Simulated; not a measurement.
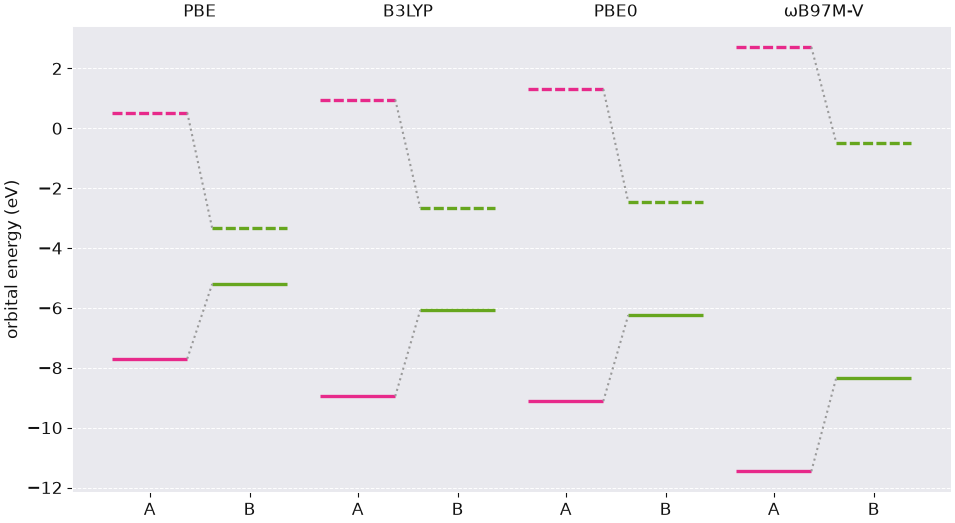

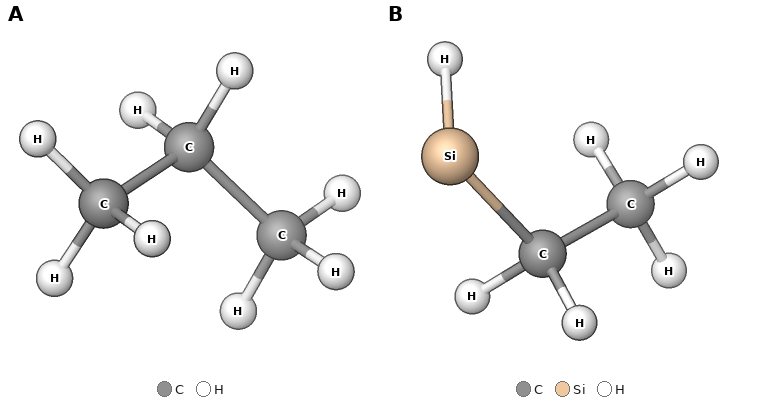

One change: A, C₃H₈ (SMILES CCC), becomes B, C₂H₆Si (SMILES CC[SiH]). CH₃ on C is replaced by SiH. HOMO (solid) and LUMO (dashed) computed in def2-TZVPP at PBE0-D4/def2-TZVP geometries, both minima by their frequencies, gas phase. Empty levels above zero depend strongly on the basis.

Question: What does the change do to HOMO and LUMO?

Answer: PBE: the HOMO rises by 2.50 eV, the LUMO falls by 3.87 eV, and the separation goes from 8.22 to 1.86 eV. B3LYP: the HOMO rises by 2.87 eV, the LUMO falls by 3.62 eV, and the separation goes from 9.91 to 3.42 eV. PBE0: the HOMO rises by 2.87 eV, the LUMO falls by 3.78 eV, and the separation goes from 10.42 to 3.78 eV. ωB97M-V: the HOMO rises by 3.13 eV, the LUMO falls by 3.21 eV, and the separation goes from 14.17 to 7.84 eV.

Question: Do the functionals agree on the effect?

Answer: They agree on the direction for both levels; the HOMO shift lies between 2.50 and 3.13 eV and the LUMO shift between −3.87 and −3.21 eV, while the separations themselves differ by up to 6.0 eV between functionals.
